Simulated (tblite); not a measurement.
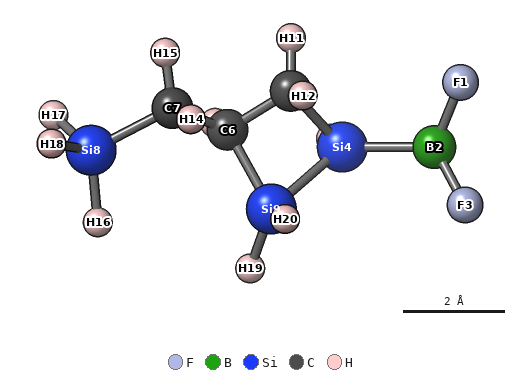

Figure 1. The starting structure (ball-and-stick view, seen at a tilt; atoms are numbered from 1 in the order of the input).

## C3H11BF2Si3: geometry relaxation

The run: geometry relaxation of C3H11BF2Si3. Method and program: GFN2-xTB geometry optimisation, gas phase (tblite 0.8.0).

It belongs to a series of runs on one base structure; here: H on Si replaced by BF2.

**Log**
```
step      E/eV     max force
  0    -758.71778    3.977
  1    -759.56545    2.249
  2    -759.87022    2.299
  3    -759.99411    0.970
  4    -760.11178    0.962
  5    -760.22601    1.402
  6    -760.29383    0.962
  7    -760.35372    0.518
  8    -760.41354    0.628
  9    -760.46206    0.596
 10    -760.49488    0.505
 11    -760.52131    0.400
 12    -760.53912    0.370
 13    -760.55347    0.309
 14    -760.57183    0.409
 15    -760.59305    0.415
 16    -760.61401    0.324
 17    -760.63061    0.293
 18    -760.64469    0.330
 19    -760.66164    0.308
 20    -760.67738    0.295
 21    -760.68784    0.270
 22    -760.69426    0.188
 23    -760.69970    0.219
 24    -760.70579    0.209
 25    -760.71211    0.222
 26    -760.71680    0.189
 27    -760.71982    0.126
 28    -760.72235    0.135
 29    -760.72447    0.119
 30    -760.72667    0.137
 31    -760.72954    0.136
 32    -760.73309    0.171
 33    -760.73703    0.166
 34    -760.74094    0.145
 35    -760.74412    0.125
 36    -760.74653    0.099
 37    -760.74865    0.088
 38    -760.75045    0.083
 39    -760.75195    0.087
 40    -760.75342    0.095
 41    -760.75499    0.106
 42    -760.75658    0.102
 43    -760.75796    0.108
 44    -760.75899    0.072
 45    -760.75977    0.068
 46    -760.76048    0.096
 47    -760.76123    0.097
 48    -760.76200    0.074
 49    -760.76285    0.069
 50    -760.76378    0.084
 51    -760.76496    0.099
 52    -760.76630    0.095
 53    -760.76764    0.085
 54    -760.76890    0.094
 55    -760.77023    0.116
 56    -760.77175    0.116
 57    -760.77348    0.096
 58    -760.77515    0.090
 59    -760.77677    0.084
 60    -760.77848    0.106
 61    -760.78059    0.156
 62    -760.78326    0.175
 63    -760.78765    0.171
 64    -760.79231    0.185
 65    -760.79527    0.204
 66    -760.79813    0.216
 67    -760.79456    0.631
 68    -760.80330    0.164
 69    -760.80597    0.152
 70    -760.81284    0.492
 71    -760.81694    0.107
 72    -760.81857    0.085
 73    -760.82096    0.275
 74    -760.82240    0.178
 75    -760.82516    0.083
 76    -760.82674    0.077
 77    -760.82804    0.107
 78    -760.82897    0.082
 79    -760.83028    0.107
 80    -760.83145    0.081
 81    -760.83238    0.121
 82    -760.83331    0.069
 83    -760.83415    0.052
 84    -760.83499    0.058
 85    -760.83565    0.066
 86    -760.83645    0.069
 87    -760.83732    0.077
 88    -760.83820    0.069
 89    -760.83884    0.054
 90    -760.83929    0.043
 91    -760.83959    0.098
 92    -760.83989    0.121
 93    -760.84060    0.080
 94    -760.84130    0.088
 95    -760.84173    0.076
 96    -760.84210    0.043
 97    -760.84230    0.028
 98    -760.84247    0.033
 99    -760.84270    0.036
100    -760.84298    0.034
101    -760.84329    0.035
102    -760.84348    0.033
103    -760.84371    0.026
104    -760.84389    0.025
105    -760.84405    0.024
106    -760.84416    0.025
107    -760.84427    0.028
108    -760.84438    0.024
109    -760.84447    0.021
110    -760.84453    0.018
111    -760.84457    0.017
112    -760.84463    0.022
113    -760.84471    0.021
114    -760.84482    0.021
115    -760.84494    0.024
116    -760.84504    0.023
117    -760.84511    0.021
118    -760.84518    0.021
119    -760.84525    0.021
120    -760.84534    0.023
121    -760.84544    0.029
122    -760.84552    0.026
123    -760.84562    0.020
124    -760.84573    0.021
125    -760.84585    0.020
126    -760.84593    0.018
127    -760.84599    0.015
128    -760.84603    0.017
129    -760.84607    0.015
130    -760.84610    0.012
131    -760.84613    0.011
132    -760.84614    0.014
133    -760.84616    0.015
134    -760.84618    0.013
135    -760.84620    0.012
136    -760.84621    0.010
137    -760.84623    0.014
138    -760.84626    0.013
139    -760.84628    0.014
140    -760.84631    0.014
141    -760.84633    0.014
142    -760.84634    0.011
143    -760.84636    0.007
```

**Trajectory as extended XYZ (Å, eV, eV/Å), 5 of the 144 frames kept, from step=0 to step=143**
```
20
Properties=species:S:1:pos:R:3:forces:R:3 step=0 energy=-758.71778
F     4.1924    0.2825    1.1333   -0.7810  -1.2600  -3.1730
B     3.7000   -0.1361   -0.1913    2.2250  -2.1600   2.4900
F     4.1948   -1.4688   -0.5729   -0.9280   3.3250   1.0430
Si    1.9541    0.5059   -0.6897    3.4200   0.1030  -0.5230
C     0.8383    0.5502    0.7938    0.4670   1.9920   1.0420
C    -0.3849    0.4535   -0.1060   -1.1020  -0.2640   1.5150
C    -1.5736    0.1446    0.7783    0.3490   0.3650   0.7460
Si   -3.1639   -0.0105   -0.1432   -1.6500  -0.3760  -0.0400
Si    0.3840   -1.0157   -0.9407   -0.8990  -2.0830  -2.7310
H     1.9029    1.6855   -1.4981   -0.1450   0.6980  -0.3420
H     0.9117    1.4923    1.3625   -0.3150  -0.5000   0.3760
H     0.9449   -0.3365    1.4416   -0.0540   0.6810   0.0010
H    -0.5009    1.3603   -0.7102   -0.1920  -0.2810   0.1700
H    -1.3366   -0.8054    1.3054   -0.2670   0.6800  -0.0140
H    -1.6755    0.9704    1.5229    0.0820  -0.6700  -0.1670
H    -3.0429   -0.7843   -1.3755    0.1100   0.0820  -0.1100
H    -3.7648    1.3144   -0.3489    0.1080  -0.0780  -0.1370
H    -4.0926   -0.7774    0.7348    0.1460   0.1980  -0.2090
H     0.0259   -1.1860   -2.3501   -0.3450  -0.3490   0.0220
H     0.4814   -2.2283   -0.1490   -0.2280  -0.1030   0.0390
20
Properties=species:S:1:pos:R:3:forces:R:3 step=36 energy=-760.74653
F     4.5949    0.1198    1.1086   -0.0170  -0.0240   0.0410
B     3.9395   -0.3128    0.0475   -0.0320   0.0540   0.0230
F     4.6296   -1.2299   -0.6108   -0.0360   0.0130  -0.0280
Si    2.1613    0.3194   -0.5343    0.0190  -0.0620  -0.0750
C     0.8177    0.8163    0.7524    0.0040  -0.0170  -0.0340
C    -0.4495    0.3832   -0.0193   -0.0410   0.0030   0.0280
C    -1.6305    0.0221    0.8711   -0.0610  -0.0050   0.0450
Si   -3.2699   -0.0915   -0.0829    0.0060  -0.0250  -0.0240
Si    0.3076   -0.9682   -1.1644    0.0290   0.0740   0.0090
H     2.3398    1.4600   -1.4593    0.0270   0.0200  -0.0310
H     0.7704    1.8578    1.0606    0.0560   0.0530   0.0520
H     0.9182    0.2181    1.6596   -0.0190   0.0010   0.0590
H    -0.7506    1.2339   -0.6413    0.0250  -0.0250  -0.0410
H    -1.4326   -0.9151    1.3956    0.0590  -0.0220  -0.0210
H    -1.7343    0.7835    1.6499   -0.0070   0.0320   0.0270
H    -3.0714   -0.8629   -1.3138   -0.0080   0.0140   0.0150
H    -3.7195    1.2647   -0.4233    0.0010  -0.0640   0.0100
H    -4.2798   -0.7646    0.7391   -0.0020   0.0480   0.0120
H    -0.3548   -1.0148   -2.4692    0.0510  -0.0420  -0.0470
H     0.2087   -2.3082   -0.5687   -0.0530  -0.0250  -0.0210
20
Properties=species:S:1:pos:R:3:forces:R:3 step=72 energy=-760.81857
F     4.1145   -0.5369    1.4509   -0.0300  -0.0410  -0.0480
B     3.8508   -0.3782    0.1651    0.0320   0.0210  -0.0570
F     4.8430   -0.8047   -0.6039   -0.0260   0.0180   0.0550
Si    2.1806    0.3266   -0.5863    0.0020  -0.0290   0.0050
C     0.8259    0.9022    0.6509    0.0250  -0.0240  -0.0200
C    -0.4563    0.4382   -0.0809    0.0090   0.0220  -0.0170
C    -1.5673    0.0379    0.8800   -0.0230   0.0090   0.0130
Si   -3.2504   -0.1961    0.0396   -0.0400  -0.0080  -0.0620
Si    0.2911   -0.8935   -1.2597   -0.0220   0.0140   0.0040
H     2.4513    1.4052   -1.5617    0.0200  -0.0070   0.0040
H     0.8083    1.9588    0.9146   -0.0440  -0.0100   0.0200
H     0.9168    0.3420    1.5855    0.0270   0.0650   0.0190
H    -0.8262    1.2679   -0.6906    0.0550   0.0600  -0.0240
H    -1.2697   -0.8667    1.4138   -0.0270  -0.0170   0.0370
H    -1.6699    0.8245    1.6334    0.0030  -0.0060   0.0670
H    -3.1178   -1.1703   -1.0439   -0.0100  -0.0460  -0.0190
H    -3.6858    1.0854   -0.5220   -0.0020   0.0190  -0.0050
H    -4.2574   -0.6483    1.0024    0.0300  -0.0150   0.0250
H    -0.2496   -0.8230   -2.6221    0.0110  -0.0330   0.0220
H     0.0629   -2.2602   -0.7680    0.0090   0.0080  -0.0180
20
Properties=species:S:1:pos:R:3:forces:R:3 step=107 energy=-760.84427
F     3.7688   -1.1429    1.3171   -0.0090  -0.0140   0.0230
B     3.7743   -0.4691    0.1791   -0.0010   0.0090  -0.0180
F     4.9556   -0.5113   -0.4156    0.0110  -0.0020  -0.0200
Si    2.1932    0.3659   -0.6162   -0.0070  -0.0070  -0.0050
C     0.8366    0.9824    0.6045    0.0020   0.0110   0.0110
C    -0.4548    0.4999   -0.1025    0.0060   0.0040   0.0060
C    -1.5429    0.0797    0.8793    0.0060   0.0020  -0.0100
Si   -3.2272   -0.2711    0.0755    0.0060  -0.0110   0.0030
Si    0.2865   -0.8305   -1.2848   -0.0210   0.0060  -0.0120
H     2.5505    1.4412   -1.5642   -0.0040  -0.0030   0.0060
H     0.8149    2.0488    0.8236    0.0020   0.0190   0.0040
H     0.9386    0.4720    1.5650   -0.0050  -0.0050   0.0030
H    -0.8374    1.3303   -0.7056   -0.0030  -0.0050   0.0030
H    -1.2023   -0.8022    1.4284   -0.0160   0.0130   0.0120
H    -1.6699    0.8728    1.6241   -0.0010  -0.0100  -0.0070
H    -3.1054   -1.3795   -0.8747    0.0050   0.0070  -0.0050
H    -3.6930    0.9286   -0.6249    0.0030   0.0010  -0.0080
H    -4.1983   -0.6208    1.1163    0.0080  -0.0040   0.0010
H    -0.2705   -0.7872   -2.6414    0.0100  -0.0010   0.0120
H     0.0776   -2.1962   -0.7861    0.0060  -0.0110   0.0010
20
Properties=species:S:1:pos:R:3:forces:R:3 step=143 energy=-760.84636
F     3.8011   -1.1554    1.2857    0.0020   0.0020   0.0000
B     3.7793   -0.4816    0.1471   -0.0030  -0.0030  -0.0010
F     4.9310   -0.5623   -0.5004   -0.0010   0.0020   0.0000
Si    2.1881    0.3771   -0.5981   -0.0010   0.0010  -0.0070
C     0.8363    0.9877    0.6317    0.0010  -0.0010  -0.0010
C    -0.4536    0.5100   -0.0814    0.0020  -0.0030  -0.0010
C    -1.5576    0.1035    0.8873    0.0020   0.0030  -0.0020
Si   -3.2173   -0.2785    0.0476    0.0040  -0.0060  -0.0010
Si    0.2846   -0.8307   -1.2540    0.0010  -0.0010  -0.0060
H     2.5284    1.4589   -1.5449    0.0010  -0.0030   0.0050
H     0.8161    2.0532    0.8577   -0.0010  -0.0020   0.0010
H     0.9367    0.4693    1.5882   -0.0040   0.0010   0.0010
H    -0.8241    1.3388   -0.6944    0.0000  -0.0010   0.0050
H    -1.2250   -0.7635    1.4640   -0.0030   0.0040  -0.0010
H    -1.7077    0.9106    1.6120    0.0000   0.0020  -0.0010
H    -3.0431   -1.3625   -0.9224    0.0010  -0.0010  -0.0020
H    -3.7022    0.9195   -0.6431    0.0000  -0.0010   0.0010
H    -4.1947   -0.6785    1.0633   -0.0010   0.0030   0.0030
H    -0.2767   -0.8104   -2.6086    0.0020   0.0030   0.0040
H     0.0952   -2.1945   -0.7403   -0.0030   0.0010   0.0020
```

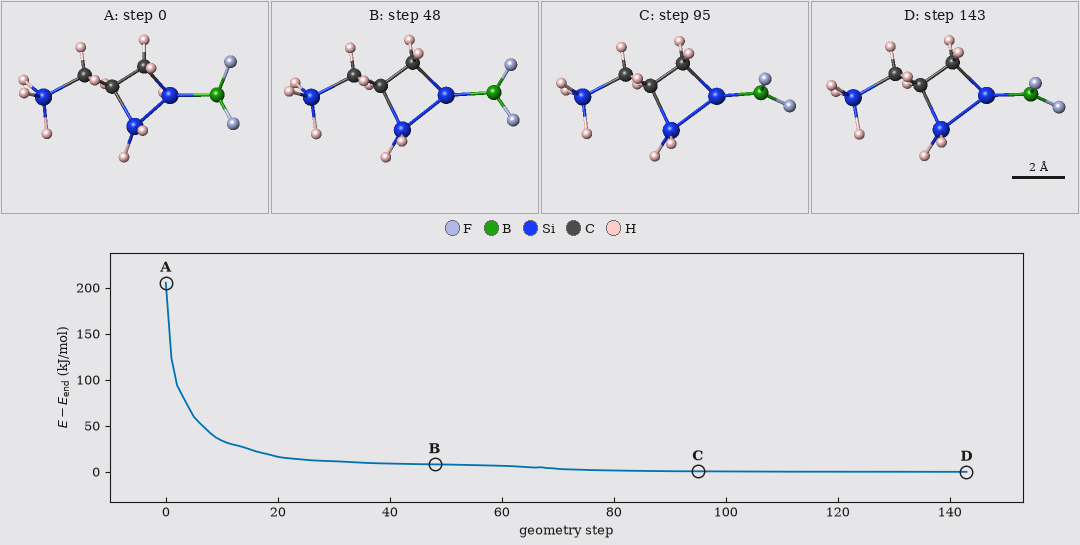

Figure 2. Frames of the relaxation (ball-and-stick view, seen on its broad side) above the curves, on which the letters mark them (steps are counted from 0).

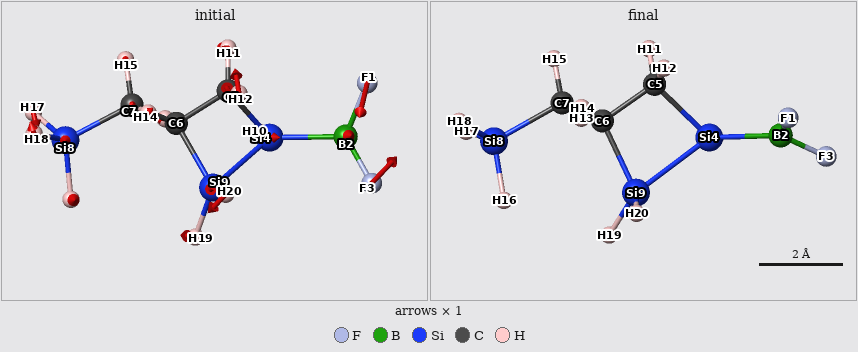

Figure 3. Before (left) and after (right) the relaxation, at one scale (ball-and-stick view, seen on its broad side). The red arrows give the displacements, at true length. After 143 geometry steps the energy has fallen by 205.4 kJ/mol. Largest force component: 3.4 eV/Å at the start, 0.007 eV/Å at the end. The largest move after the best rigid fit is that of F1, 1.54 Å. By element the largest moves are F 1.54 Å, H 0.79 Å, B 0.51 Å, C 0.45 Å, Si 0.40 Å. Among the contacts that change: B2–F3 1.472 → 1.324 Å, Si4–Si9 2.201 → 2.348 Å, C6–Si9 1.856 → 1.928 Å, C7–Si8 1.845 → 1.899 Å. Among the angles that change: Si4–Si9–H19 111.4° → 124.1°, C5–C6–Si9 89.0° → 100.1°, Si4–C5–C6 90.5° → 101.1°. (Atoms are counted from 1 in the order of the input.)

This output came from the following input.

**The input**
```
{"job": {"kind": "relax", "xc": "GFN2-xTB", "basis": "xTB"}, "charge": 0, "multiplicity": 1}
F      4.192400     0.282500     1.133300
B      3.700000    -0.136100    -0.191300
F      4.194800    -1.468800    -0.572900
Si     1.954100     0.505900    -0.689700
C      0.838300     0.550200     0.793800
C     -0.384900     0.453500    -0.106000
C     -1.573600     0.144600     0.778300
Si    -3.163900    -0.010500    -0.143200
Si     0.384000    -1.015700    -0.940700
H      1.902900     1.685500    -1.498100
H      0.911700     1.492300     1.362500
H      0.944900    -0.336500     1.441600
H     -0.500900     1.360300    -0.710200
H     -1.336600    -0.805400     1.305400
H     -1.675500     0.970400     1.522900
H     -3.042900    -0.784300    -1.375500
H     -3.764800     1.314400    -0.348900
H     -4.092600    -0.777400     0.734800
H      0.025900    -1.186000    -2.350100
H      0.481400    -2.228300    -0.149000
```

The first line tells a small driver script what to run in tblite; the rest is the geometry in Å.

Run as:
```bash
OMP_NUM_THREADS=1 python <driver script> task.json out
```

**Results in brief**

| quantity | value |
| --- | --- |
| outcome | converged |
| total energy | −760.8464 eV |
| hardware | 1 CPU thread, shared host |
| wall time | 2.6 s |
| peak memory | 0.18 GiB |

Hardware: one thread of Arm Neoverse N1. The machine was shared with other jobs.
